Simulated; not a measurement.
**Molecular dynamics, with input and output: CH₄ClFMg (part 1 of 5)**

- system: CH₄ClFMg
- method: RKS B3LYP-D4/6-31G*

It belongs to a series of runs on one base structure; here: dynamics from the highest image of the converged band. Figures and captions count atoms from 1; the log counts them from 0 in places.

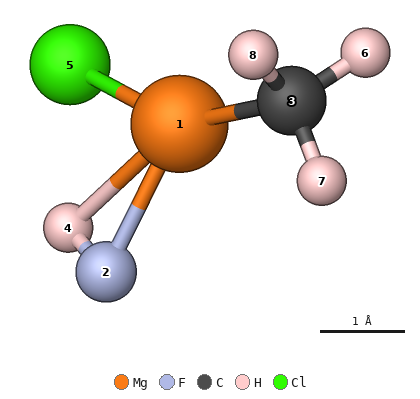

The starting structure (ball-and-stick view, seen at a tilt; atoms are numbered from 1 in the order of the input). Sticks mark near contacts. Bond lengths as drawn: Cl–Mg 2.33 Å, C–H 1.10 Å, C–Mg 2.08 Å, F–H 0.99 Å, F–Mg 2.05 Å and H–Mg 2.21 Å.

The input:
```yaml
crystal:
  periodic: [false, false, false]
  atoms:
    - { symbol: Mg, position_ang: [0.134806, -0.156915, 0.527845] }
    - { symbol: F, position_ang: [1.051449, -1.982512, 0.339341] }
    - { symbol: C, position_ang: [-0.630536, 1.010439, -1.009573] }
    - { symbol: H, position_ang: [1.149801, -1.957372, 1.321571] }
    - { symbol: Cl, position_ang: [0.631537, -0.631621, 2.749612] }
    - { symbol: H, position_ang: [-1.6482, 1.356943, -0.790158] }
    - { symbol: H, position_ang: [-0.671579, 0.456972, -1.956327] }
    - { symbol: H, position_ang: [-0.017378, 1.904165, -1.182311] }
basis:
  gaussian: { orbitals: "6-31G*" }
hamiltonian:
  xc: b3lyp
  dispersion: d4
md:
  timestep: 0.5
  n_steps: 200
  ensemble: nve
  temperature: 300.0
  initial_velocities: maxwell_boltzmann
  seed: 7899
```

Machine: 2 threads of Intel Xeon @ 2.90GHz (Ice Lake), 16 GiB of memory available, shared host.

Launched with:
```bash
dft run input.yaml --threads 2 --pin off --max-ram 3072MiB --backend cpu --events-out ev --progress --plain --runs-dir out
```

Log:
```
Engine: dft, x86_64-unknown-linux-gnu
Functional definition: B3LYP
  parameter a0 = 0.2
  parameter ax = 0.72
  parameter ac = 0.81
  exchange = (1 - a0 - ax)*slater_x + ax*b88_x + a0*exact_x
  correlation = (1 - ac)*vwn_rpa_c + ac*lyp_c
776 factors; integrals over basis functions are off by at most 4.2e-4 eV
mean field evaluation 1: about -21781.6175 eV, gradient 5.5e1 eV
mean field evaluation 2: about -21773.0569 eV, gradient 7.3e1 eV
mean field evaluation 4: about -21788.7426 eV, gradient 4.1e0 eV
mean field evaluation 8: about -21788.8002 eV, gradient 1.7e-1 eV
mean field -21788.80027250 eV, -800.7236410352 hartree, gradient 1.6e-5 eV, S^2 0.000000; 0 other end points of the search recorded, 0 dependent functions left out
the calculation of the forces begins
reference -21788.80055023 eV, -800.7236512415 hartree; 24, 24 occupied and 52, 52 virtual orbitals, 776 factors
md step     0: t =     0.00 fs  T =   300.0 K  F+E_penalty+E_count = -21788.97319141 eV  E_kin = 0.232668 eV  conserved = -21788.74052342 eV  (25 SCF iters)
these checks for a lower state are left out or cut short: starts, cluster_reference, orbital_swaps, neighbouring_geometries, increment
776 factors; integrals over basis functions are off by at most 4.2e-4 eV
mean field evaluation 16: about -21788.7731 eV, gradient 1.0e0 eV
mean field -21788.79444242 eV, -800.7234267836 hartree, gradient 6.2e-6 eV, S^2 0.000000; 0 other end points of the search recorded, 0 dependent functions left out
the calculation of the forces begins
reference -21788.79472019 eV, -800.7234369914 hartree; 24, 24 occupied and 52, 52 virtual orbitals, 776 factors
md step     1: t =     0.50 fs  T =   292.8 K  F+E_penalty+E_count = -21788.96746995 eV  E_kin = 0.227099 eV  conserved = -21788.74037105 eV  (28 SCF iters, 15 dispersion substeps)
[... from here on the SCF iterations and repeated set-up lines of each step are left out, up to the last step ...]
md step     2: t =     1.00 fs  T =   273.6 K  F+E_penalty+E_count = -21788.95230429 eV  E_kin = 0.212194 eV  conserved = -21788.74010993 eV  (28 SCF iters, 15 dispersion substeps)
md step     3: t =     1.50 fs  T =   247.3 K  F+E_penalty+E_count = -21788.93162723 eV  E_kin = 0.191802 eV  conserved = -21788.73982552 eV  (27 SCF iters, 15 dispersion substeps)
md step     4: t =     2.00 fs  T =   219.6 K  F+E_penalty+E_count = -21788.90985731 eV  E_kin = 0.170279 eV  conserved = -21788.73957805 eV  (28 SCF iters, 15 dispersion substeps)
md step     5: t =     2.50 fs  T =   195.4 K  F+E_penalty+E_count = -21788.89090921 eV  E_kin = 0.151506 eV  conserved = -21788.73940314 eV  (29 SCF iters, 15 dispersion substeps)
md step     6: t =     3.00 fs  T =   178.3 K  F+E_penalty+E_count = -21788.87758083 eV  E_kin = 0.138262 eV  conserved = -21788.73931933 eV  (22 SCF iters, 15 dispersion substeps)
md step     7: t =     3.50 fs  T =   170.1 K  F+E_penalty+E_count = -21788.87121956 eV  E_kin = 0.131884 eV  conserved = -21788.73933540 eV  (23 SCF iters, 15 dispersion substeps)
md step     8: t =     4.00 fs  T =   170.4 K  F+E_penalty+E_count = -21788.87157005 eV  E_kin = 0.132117 eV  conserved = -21788.73945311 eV  (28 SCF iters, 15 dispersion substeps)
md step     9: t =     4.50 fs  T =   176.8 K  F+E_penalty+E_count = -21788.87676616 eV  E_kin = 0.137102 eV  conserved = -21788.73966424 eV  (27 SCF iters, 15 dispersion substeps)
md step    10: t =     5.00 fs  T =   185.1 K  F+E_penalty+E_count = -21788.88351584 eV  E_kin = 0.143576 eV  conserved = -21788.73993995 eV  (28 SCF iters, 15 dispersion substeps)
md step    11: t =     5.50 fs  T =   190.1 K  F+E_penalty+E_count = -21788.88762760 eV  E_kin = 0.147410 eV  conserved = -21788.74021710 eV  (28 SCF iters, 15 dispersion substeps)
md step    12: t =     6.00 fs  T =   186.5 K  F+E_penalty+E_count = -21788.88507030 eV  E_kin = 0.144680 eV  conserved = -21788.74039015 eV  (28 SCF iters, 15 dispersion substeps)
md step    13: t =     6.50 fs  T =   171.9 K  F+E_penalty+E_count = -21788.87362158 eV  E_kin = 0.133285 eV  conserved = -21788.74033688 eV  (28 SCF iters, 15 dispersion substeps)
md step    14: t =     7.00 fs  T =   147.8 K  F+E_penalty+E_count = -21788.85465578 eV  E_kin = 0.114660 eV  conserved = -21788.73999553 eV  (28 SCF iters, 15 dispersion substeps)
md step    15: t =     7.50 fs  T =   121.7 K  F+E_penalty+E_count = -21788.83387647 eV  E_kin = 0.094407 eV  conserved = -21788.73946943 eV  (28 SCF iters, 15 dispersion substeps)
md step    16: t =     8.00 fs  T =   103.8 K  F+E_penalty+E_count = -21788.81955530 eV  E_kin = 0.080515 eV  conserved = -21788.73904056 eV  (23 SCF iters, 15 dispersion substeps)
md step    17: t =     8.50 fs  T =   102.2 K  F+E_penalty+E_count = -21788.81825706 eV  E_kin = 0.079263 eV  conserved = -21788.73899439 eV  (23 SCF iters, 15 dispersion substeps)
md step    18: t =     9.00 fs  T =   117.7 K  F+E_penalty+E_count = -21788.83066393 eV  E_kin = 0.091290 eV  conserved = -21788.73937401 eV  (26 SCF iters, 15 dispersion substeps)
md step    19: t =     9.50 fs  T =   143.1 K  F+E_penalty+E_count = -21788.85095357 eV  E_kin = 0.111015 eV  conserved = -21788.73993849 eV  (28 SCF iters, 15 dispersion substeps)
md step    20: t =    10.00 fs  T =   167.5 K  F+E_penalty+E_count = -21788.87030566 eV  E_kin = 0.129928 eV  conserved = -21788.74037752 eV  (28 SCF iters, 15 dispersion substeps)
md step    21: t =    10.50 fs  T =   181.8 K  F+E_penalty+E_count = -21788.88154917 eV  E_kin = 0.141020 eV  conserved = -21788.74052900 eV  (28 SCF iters, 15 dispersion substeps)
md step    22: t =    11.00 fs  T =   182.3 K  F+E_penalty+E_count = -21788.88177667 eV  E_kin = 0.141362 eV  conserved = -21788.74041452 eV  (28 SCF iters, 15 dispersion substeps)
md step    23: t =    11.50 fs  T =   170.3 K  F+E_penalty+E_count = -21788.87223777 eV  E_kin = 0.132090 eV  conserved = -21788.74014782 eV  (28 SCF iters, 15 dispersion substeps)
md step    24: t =    12.00 fs  T =   150.7 K  F+E_penalty+E_count = -21788.85672771 eV  E_kin = 0.116884 eV  conserved = -21788.73984372 eV  (28 SCF iters, 15 dispersion substeps)
md step    25: t =    12.50 fs  T =   129.3 K  F+E_penalty+E_count = -21788.83982280 eV  E_kin = 0.100243 eV  conserved = -21788.73957995 eV  (28 SCF iters, 15 dispersion substeps)
md step    26: t =    13.00 fs  T =   111.2 K  F+E_penalty+E_count = -21788.82560812 eV  E_kin = 0.086210 eV  conserved = -21788.73939780 eV  (23 SCF iters, 15 dispersion substeps)
md step    27: t =    13.50 fs  T =   100.1 K  F+E_penalty+E_count = -21788.81695789 eV  E_kin = 0.077644 eV  conserved = -21788.73931377 eV  (23 SCF iters, 15 dispersion substeps)
md step    28: t =    14.00 fs  T =    97.8 K  F+E_penalty+E_count = -21788.81521173 eV  E_kin = 0.075880 eV  conserved = -21788.73933159 eV  (22 SCF iters, 15 dispersion substeps)
md step    29: t =    14.50 fs  T =   104.0 K  F+E_penalty+E_count = -21788.82008793 eV  E_kin = 0.080641 eV  conserved = -21788.73944653 eV  (23 SCF iters, 15 dispersion substeps)
md step    30: t =    15.00 fs  T =   116.2 K  F+E_penalty+E_count = -21788.82976233 eV  E_kin = 0.090118 eV  conserved = -21788.73964432 eV  (23 SCF iters, 15 dispersion substeps)
md step    31: t =    15.50 fs  T =   130.5 K  F+E_penalty+E_count = -21788.84112815 eV  E_kin = 0.101233 eV  conserved = -21788.73989485 eV  (29 SCF iters, 15 dispersion substeps)
md step    32: t =    16.00 fs  T =   142.1 K  F+E_penalty+E_count = -21788.85032573 eV  E_kin = 0.110183 eV  conserved = -21788.74014269 eV  (28 SCF iters, 15 dispersion substeps)
md step    33: t =    16.50 fs  T =   146.2 K  F+E_penalty+E_count = -21788.85365854 eV  E_kin = 0.113354 eV  conserved = -21788.74030463 eV  (28 SCF iters, 15 dispersion substeps)
md step    34: t =    17.00 fs  T =   140.0 K  F+E_penalty+E_count = -21788.84890325 eV  E_kin = 0.108617 eV  conserved = -21788.74028641 eV  (28 SCF iters, 15 dispersion substeps)
md step    35: t =    17.50 fs  T =   124.6 K  F+E_penalty+E_count = -21788.83670340 eV  E_kin = 0.096668 eV  conserved = -21788.74003571 eV  (28 SCF iters, 15 dispersion substeps)
md step    36: t =    18.00 fs  T =   105.3 K  F+E_penalty+E_count = -21788.82124310 eV  E_kin = 0.081631 eV  conserved = -21788.73961170 eV  (27 SCF iters, 15 dispersion substeps)
md step    37: t =    18.50 fs  T =    90.3 K  F+E_penalty+E_count = -21788.80920883 eV  E_kin = 0.070002 eV  conserved = -21788.73920711 eV  (29 SCF iters, 15 dispersion substeps)
md step    38: t =    19.00 fs  T =    87.4 K  F+E_penalty+E_count = -21788.80683055 eV  E_kin = 0.067779 eV  conserved = -21788.73905132 eV  (26 SCF iters, 15 dispersion substeps)
md step    39: t =    19.50 fs  T =    99.6 K  F+E_penalty+E_count = -21788.81648952 eV  E_kin = 0.077251 eV  conserved = -21788.73923807 eV  (23 SCF iters, 15 dispersion substeps)
md step    40: t =    20.00 fs  T =   123.4 K  F+E_penalty+E_count = -21788.83533913 eV  E_kin = 0.095690 eV  conserved = -21788.73964899 eV  (29 SCF iters, 15 dispersion substeps)
md step    41: t =    20.50 fs  T =   150.8 K  F+E_penalty+E_count = -21788.85701304 eV  E_kin = 0.116955 eV  conserved = -21788.74005781 eV  (28 SCF iters, 15 dispersion substeps)
md step    42: t =    21.00 fs  T =   173.7 K  F+E_penalty+E_count = -21788.87497594 eV  E_kin = 0.134681 eV  conserved = -21788.74029503 eV  (28 SCF iters, 15 dispersion substeps)
md step    43: t =    21.50 fs  T =   186.7 K  F+E_penalty+E_count = -21788.88515123 eV  E_kin = 0.144830 eV  conserved = -21788.74032101 eV  (28 SCF iters, 15 dispersion substeps)
md step    44: t =    22.00 fs  T =   188.9 K  F+E_penalty+E_count = -21788.88668070 eV  E_kin = 0.146491 eV  conserved = -21788.74019013 eV  (28 SCF iters, 15 dispersion substeps)
md step    45: t =    22.50 fs  T =   182.1 K  F+E_penalty+E_count = -21788.88122619 eV  E_kin = 0.141242 eV  conserved = -21788.73998456 eV  (28 SCF iters, 15 dispersion substeps)
md step    46: t =    23.00 fs  T =   170.2 K  F+E_penalty+E_count = -21788.87175827 eV  E_kin = 0.131986 eV  conserved = -21788.73977254 eV  (28 SCF iters, 15 dispersion substeps)
md step    47: t =    23.50 fs  T =   157.2 K  F+E_penalty+E_count = -21788.86148847 eV  E_kin = 0.121892 eV  conserved = -21788.73959600 eV  (29 SCF iters, 15 dispersion substeps)
md step    48: t =    24.00 fs  T =   146.6 K  F+E_penalty+E_count = -21788.85316792 eV  E_kin = 0.113693 eV  conserved = -21788.73947529 eV  (29 SCF iters, 15 dispersion substeps)
md step    49: t =    24.50 fs  T =   140.9 K  F+E_penalty+E_count = -21788.84871853 eV  E_kin = 0.109302 eV  conserved = -21788.73941669 eV  (23 SCF iters, 15 dispersion substeps)
md step    50: t =    25.00 fs  T =   141.4 K  F+E_penalty+E_count = -21788.84909288 eV  E_kin = 0.109674 eV  conserved = -21788.73941922 eV  (23 SCF iters, 15 dispersion substeps)
md step    51: t =    25.50 fs  T =   148.0 K  F+E_penalty+E_count = -21788.85426719 eV  E_kin = 0.114788 eV  conserved = -21788.73947877 eV  (22 SCF iters, 15 dispersion substeps)
md step    52: t =    26.00 fs  T =   159.5 K  F+E_penalty+E_count = -21788.86330271 eV  E_kin = 0.123713 eV  conserved = -21788.73959002 eV  (23 SCF iters, 15 dispersion substeps)
md step    53: t =    26.50 fs  T =   173.7 K  F+E_penalty+E_count = -21788.87444720 eV  E_kin = 0.134702 eV  conserved = -21788.73974507 eV  (29 SCF iters, 15 dispersion substeps)
md step    54: t =    27.00 fs  T =   187.4 K  F+E_penalty+E_count = -21788.88529432 eV  E_kin = 0.145366 eV  conserved = -21788.73992838 eV  (29 SCF iters, 15 dispersion substeps)
md step    55: t =    27.50 fs  T =   197.2 K  F+E_penalty+E_count = -21788.89307363 eV  E_kin = 0.152965 eV  conserved = -21788.74010886 eV  (28 SCF iters, 15 dispersion substeps)
md step    56: t =    28.00 fs  T =   199.8 K  F+E_penalty+E_count = -21788.89518234 eV  E_kin = 0.154949 eV  conserved = -21788.74023301 eV  (28 SCF iters, 15 dispersion substeps)
md step    57: t =    28.50 fs  T =   193.2 K  F+E_penalty+E_count = -21788.89003402 eV  E_kin = 0.149803 eV  conserved = -21788.74023078 eV  (28 SCF iters, 15 dispersion substeps)
md step    58: t =    29.00 fs  T =   178.0 K  F+E_penalty+E_count = -21788.87809698 eV  E_kin = 0.138049 eV  conserved = -21788.74004799 eV  (26 SCF iters, 15 dispersion substeps)
md step    59: t =    29.50 fs  T =   158.5 K  F+E_penalty+E_count = -21788.86260934 eV  E_kin = 0.122906 eV  conserved = -21788.73970376 eV  (28 SCF iters, 15 dispersion substeps)
md step    60: t =    30.00 fs  T =   141.6 K  F+E_penalty+E_count = -21788.84914070 eV  E_kin = 0.109809 eV  conserved = -21788.73933161 eV  (29 SCF iters, 15 dispersion substeps)
md step    61: t =    30.50 fs  T =   134.6 K  F+E_penalty+E_count = -21788.84348875 eV  E_kin = 0.104355 eV  conserved = -21788.73913404 eV  (23 SCF iters, 15 dispersion substeps)
md step    62: t =    31.00 fs  T =   141.1 K  F+E_penalty+E_count = -21788.84865850 eV  E_kin = 0.109414 eV  conserved = -21788.73924437 eV  (23 SCF iters, 15 dispersion substeps)
md step    63: t =    31.50 fs  T =   159.0 K  F+E_penalty+E_count = -21788.86292946 eV  E_kin = 0.123317 eV  conserved = -21788.73961237 eV  (29 SCF iters, 15 dispersion substeps)
md step    64: t =    32.00 fs  T =   181.2 K  F+E_penalty+E_count = -21788.88060671 eV  E_kin = 0.140566 eV  conserved = -21788.74004088 eV  (28 SCF iters, 15 dispersion substeps)
md step    65: t =    32.50 fs  T =   199.3 K  F+E_penalty+E_count = -21788.89494031 eV  E_kin = 0.154606 eV  conserved = -21788.74033387 eV  (28 SCF iters, 15 dispersion substeps)
md step    66: t =    33.00 fs  T =   207.2 K  F+E_penalty+E_count = -21788.90111086 eV  E_kin = 0.160705 eV  conserved = -21788.74040614 eV  (28 SCF iters, 15 dispersion substeps)
md step    67: t =    33.50 fs  T =   202.9 K  F+E_penalty+E_count = -21788.89763518 eV  E_kin = 0.157349 eV  conserved = -21788.74028645 eV  (28 SCF iters, 15 dispersion substeps)
md step    68: t =    34.00 fs  T =   188.3 K  F+E_penalty+E_count = -21788.88605698 eV  E_kin = 0.145999 eV  conserved = -21788.74005766 eV  (29 SCF iters, 15 dispersion substeps)
md step    69: t =    34.50 fs  T =   167.5 K  F+E_penalty+E_count = -21788.86974251 eV  E_kin = 0.129940 eV  conserved = -21788.73980226 eV  (29 SCF iters, 15 dispersion substeps)
md step    70: t =    35.00 fs  T =   145.7 K  F+E_penalty+E_count = -21788.85260328 eV  E_kin = 0.113025 eV  conserved = -21788.73957804 eV  (29 SCF iters, 15 dispersion substeps)
md step    71: t =    35.50 fs  T =   127.3 K  F+E_penalty+E_count = -21788.83815322 eV  E_kin = 0.098736 eV  conserved = -21788.73941696 eV  (23 SCF iters, 15 dispersion substeps)
md step    72: t =    36.00 fs  T =   115.6 K  F+E_penalty+E_count = -21788.82895307 eV  E_kin = 0.089619 eV  conserved = -21788.73933375 eV  (22 SCF iters, 15 dispersion substeps)
md step    73: t =    36.50 fs  T =   112.2 K  F+E_penalty+E_count = -21788.82633265 eV  E_kin = 0.086997 eV  conserved = -21788.73933534 eV  (23 SCF iters, 15 dispersion substeps)
md step    74: t =    37.00 fs  T =   117.1 K  F+E_penalty+E_count = -21788.83026196 eV  E_kin = 0.090836 eV  conserved = -21788.73942573 eV  (23 SCF iters, 15 dispersion substeps)
md step    75: t =    37.50 fs  T =   128.5 K  F+E_penalty+E_count = -21788.83929933 eV  E_kin = 0.099695 eV  conserved = -21788.73960473 eV  (29 SCF iters, 15 dispersion substeps)
md step    76: t =    38.00 fs  T =   142.8 K  F+E_penalty+E_count = -21788.85063862 eV  E_kin = 0.110779 eV  conserved = -21788.73985921 eV  (28 SCF iters, 15 dispersion substeps)
md step    77: t =    38.50 fs  T =   155.0 K  F+E_penalty+E_count = -21788.86039197 eV  E_kin = 0.120246 eV  conserved = -21788.74014632 eV  (27 SCF iters, 15 dispersion substeps)
md step    78: t =    39.00 fs  T =   159.8 K  F+E_penalty+E_count = -21788.86434262 eV  E_kin = 0.123965 eV  conserved = -21788.74037732 eV  (26 SCF iters, 15 dispersion substeps)
md step    79: t =    39.50 fs  T =   153.4 K  F+E_penalty+E_count = -21788.85936417 eV  E_kin = 0.118939 eV  conserved = -21788.74042528 eV  (28 SCF iters, 15 dispersion substeps)
md step    80: t =    40.00 fs  T =   135.6 K  F+E_penalty+E_count = -21788.84532469 eV  E_kin = 0.105141 eV  conserved = -21788.74018379 eV  (28 SCF iters, 15 dispersion substeps)
md step    81: t =    40.50 fs  T =   112.0 K  F+E_penalty+E_count = -21788.82651511 eV  E_kin = 0.086832 eV  conserved = -21788.73968296 eV  (27 SCF iters, 15 dispersion substeps)
md step    82: t =    41.00 fs  T =    92.6 K  F+E_penalty+E_count = -21788.81094855 eV  E_kin = 0.071785 eV  conserved = -21788.73916357 eV  (28 SCF iters, 15 dispersion substeps)
md step    83: t =    41.50 fs  T =    87.2 K  F+E_penalty+E_count = -21788.80662035 eV  E_kin = 0.067655 eV  conserved = -21788.73896519 eV  (23 SCF iters, 15 dispersion substeps)
md step    84: t =    42.00 fs  T =    99.6 K  F+E_penalty+E_count = -21788.81651702 eV  E_kin = 0.077271 eV  conserved = -21788.73924567 eV  (23 SCF iters, 15 dispersion substeps)
md step    85: t =    42.50 fs  T =   124.5 K  F+E_penalty+E_count = -21788.83635520 eV  E_kin = 0.096530 eV  conserved = -21788.73982486 eV  (28 SCF iters, 15 dispersion substeps)
md step    86: t =    43.00 fs  T =   150.7 K  F+E_penalty+E_count = -21788.85720197 eV  E_kin = 0.116852 eV  conserved = -21788.74034972 eV  (28 SCF iters, 15 dispersion substeps)
md step    87: t =    43.50 fs  T =   167.8 K  F+E_penalty+E_count = -21788.87069035 eV  E_kin = 0.130113 eV  conserved = -21788.74057725 eV  (28 SCF iters, 15 dispersion substeps)
md step    88: t =    44.00 fs  T =   170.6 K  F+E_penalty+E_count = -21788.87279780 eV  E_kin = 0.132312 eV  conserved = -21788.74048543 eV  (28 SCF iters, 15 dispersion substeps)
md step    89: t =    44.50 fs  T =   160.2 K  F+E_penalty+E_count = -21788.86442072 eV  E_kin = 0.124227 eV  conserved = -21788.74019405 eV  (28 SCF iters, 15 dispersion substeps)
md step    90: t =    45.00 fs  T =   141.7 K  F+E_penalty+E_count = -21788.84971896 eV  E_kin = 0.109873 eV  conserved = -21788.73984633 eV  (28 SCF iters, 15 dispersion substeps)
md step    91: t =    45.50 fs  T =   121.7 K  F+E_penalty+E_count = -21788.83394437 eV  E_kin = 0.094399 eV  conserved = -21788.73954541 eV  (29 SCF iters, 15 dispersion substeps)
md step    92: t =    46.00 fs  T =   106.3 K  F+E_penalty+E_count = -21788.82177833 eV  E_kin = 0.082433 eV  conserved = -21788.73934518 eV  (23 SCF iters, 15 dispersion substeps)
md step    93: t =    46.50 fs  T =    99.5 K  F+E_penalty+E_count = -21788.81639646 eV  E_kin = 0.077130 eV  conserved = -21788.73926597 eV  (23 SCF iters, 15 dispersion substeps)
md step    94: t =    47.00 fs  T =   102.8 K  F+E_penalty+E_count = -21788.81907677 eV  E_kin = 0.079766 eV  conserved = -21788.73931071 eV  (23 SCF iters, 15 dispersion substeps)
md step    95: t =    47.50 fs  T =   115.6 K  F+E_penalty+E_count = -21788.82911843 eV  E_kin = 0.089645 eV  conserved = -21788.73947388 eV  (23 SCF iters, 15 dispersion substeps)
md step    96: t =    48.00 fs  T =   134.4 K  F+E_penalty+E_count = -21788.84394692 eV  E_kin = 0.104209 eV  conserved = -21788.73973796 eV  (28 SCF iters, 15 dispersion substeps)
md step    97: t =    48.50 fs  T =   153.9 K  F+E_penalty+E_count = -21788.85945165 eV  E_kin = 0.119392 eV  conserved = -21788.74005993 eV  (28 SCF iters, 15 dispersion substeps)
md step    98: t =    49.00 fs  T =   168.1 K  F+E_penalty+E_count = -21788.87074954 eV  E_kin = 0.130396 eV  conserved = -21788.74035362 eV  (26 SCF iters, 15 dispersion substeps)
md step    99: t =    49.50 fs  T =   171.6 K  F+E_penalty+E_count = -21788.87359959 eV  E_kin = 0.133112 eV  conserved = -21788.74048807 eV  (28 SCF iters, 15 dispersion substeps)
md step   100: t =    50.00 fs  T =   162.6 K  F+E_penalty+E_count = -21788.86641584 eV  E_kin = 0.126082 eV  conserved = -21788.74033404 eV  (28 SCF iters, 15 dispersion substeps)
md step   101: t =    50.50 fs  T =   144.7 K  F+E_penalty+E_count = -21788.85210062 eV  E_kin = 0.112228 eV  conserved = -21788.73987273 eV  (28 SCF iters, 15 dispersion substeps)
md step   102: t =    51.00 fs  T =   127.4 K  F+E_penalty+E_count = -21788.83808771 eV  E_kin = 0.098789 eV  conserved = -21788.73929862 eV  (29 SCF iters, 15 dispersion substeps)
```

The B3LYP-D4/6-31G* dynamics run behind this (8 atoms in its input) needed 4.5 min on 2 threads of Intel Xeon Platinum 8375C (Ice Lake). The machine was shared, so the time is rough. The program was a development build.
